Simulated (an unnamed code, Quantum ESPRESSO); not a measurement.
# Where does added charge sit? 9 metal surfaces against an electrode

A charged slab and an electrode form a capacitor. How far does its effective gap ε₀/C fall short of the distance from the top atoms?

How it was computed: Quantum ESPRESSO 7.5, ESM with bc3: vacuum below, a metal electrode at the cell's upper end. Ions are fixed where the unnamed code (PAW) or pw.x relaxed them, under PBE, with D3(BJ) for stacks. Runs without a † are unpolarised. C comes from the runs at the smallest and the largest positive charge, about 1.5 and 6×10¹³ e per cm² of the starting cell (electrons removed).

Results:

| system | level | top atoms to electrode (Å) | C (µF/cm²) | ε₀/C (Å) | shortfall (Å) | shift of the far face's level (eV) |
| --- | --- | --- | --- | --- | --- | --- |
| Hf(0001), 4 layers + H on top | PBE, GBRV ultrasoft | 5.06 | 1.84 | 4.81 | 0.25 | −0.01 |
| Be(0001), 4 layers + F on fcc | PBE, GBRV ultrasoft | 4.88 | 1.90 | 4.65 | 0.22 | 0.00 |
| Zn(0001), 4 layers + F on fcc | PBE, GBRV ultrasoft | 6.92 | 1.32 | 6.69 | 0.22 | −0.01 |
| Y(0001), 4 layers + F on fcc | PBE, GBRV ultrasoft | 7.06 | 1.29 | 6.85 | 0.21 | +0.01 |
| Sc(0001), 4 layers + F on fcc | PBE, GBRV ultrasoft | 6.07 | 1.50 | 5.91 | 0.16 | 0.00 |
| Ta(110), 4 layers + F on longbridge | PBE, GBRV ultrasoft | 7.04 | 1.28 | 6.90 | 0.15 | 0.00 |
| Pb(111), 4 layers + F on fcc | PBE, GBRV ultrasoft | 5.48 | 1.66 | 5.34 | 0.14 | +0.01 |
| Hf(0001), 4 layers + F on fcc | PBE, GBRV ultrasoft | 7.03 | 1.28 | 6.93 | 0.10 | −0.01 |
| K(110), 4 layers + Cl on longbridge | PBE, GBRV ultrasoft | 5.82 | 1.48 | 6.00 | −0.17 | −0.01 |

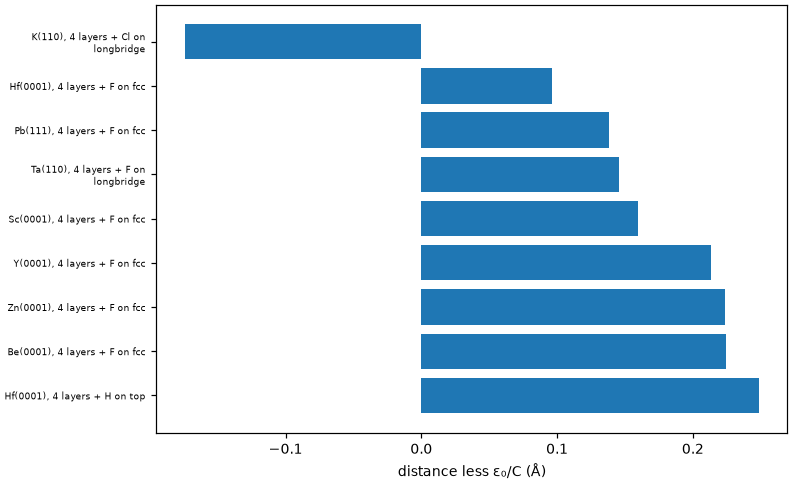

Shortfall of the effective gap.

**Answer.** The shortfall runs from 0.25 Å (Hf(0001), 4 layers + H on top) to −0.17 Å (K(110), 4 layers + Cl on longbridge). On 9 of 9 the far face's level moves by under 0.08 eV: these screen like a metal, and the shortfall is the height of the image plane over the top atoms. 1 shortfalls are clearly negative: the added holes sit below the top atoms, or the sheet's own states take much of the voltage. By hand, for the first row: C = (0.0532 − 0.0133) e / (8.868 Å² × 3.916 V) × 1602 = 1.84 µF/cm², and 8.854/1.84 = 4.81 Å.

**Limits.** C was taken on the side of removed electrons; at zero charge the shortfall can differ. Slabs are four or five layers thick. Rows were grouped by the size of the shortfall. Of 226 systems run, those whose charged runs converged are listed in this or a sister table.

Measured cost of this study's runs, whether or not they are used above (PBE, 5 atoms), on shared hosts:

| program | run | formula | k-mesh | cutoff | hardware | runs | wall time |
| --- | --- | --- | --- | --- | --- | --- | --- |
| unnamed code | relaxation of atoms | Hf4H | 12×12×1 | 420 eV | 4 threads of Intel Xeon Platinum 8488C (Sapphire Rapids) | 1 | 22 s |
| unnamed code | relaxation of atoms | Be4F | 12×12×1 | 420 eV | 2 threads of Arm Neoverse V1 | 1 | 6.3 s |
| unnamed code | relaxation of atoms | Zn4F; Hf4F | 12×12×1 | 420 eV | 4 threads of Arm Neoverse V1 | 2 | 25 to 41 s each |
| unnamed code | relaxation of atoms | Y4F | 6×6×1 | 420 eV | 2 threads of Arm Neoverse V2 | 1 | 10 s |
| unnamed code | relaxation of atoms | various | 6×6×1 to 12×12×1 | 420 eV | 4 threads of Arm Neoverse V2 | 4 | 9.1 to 39 s each |
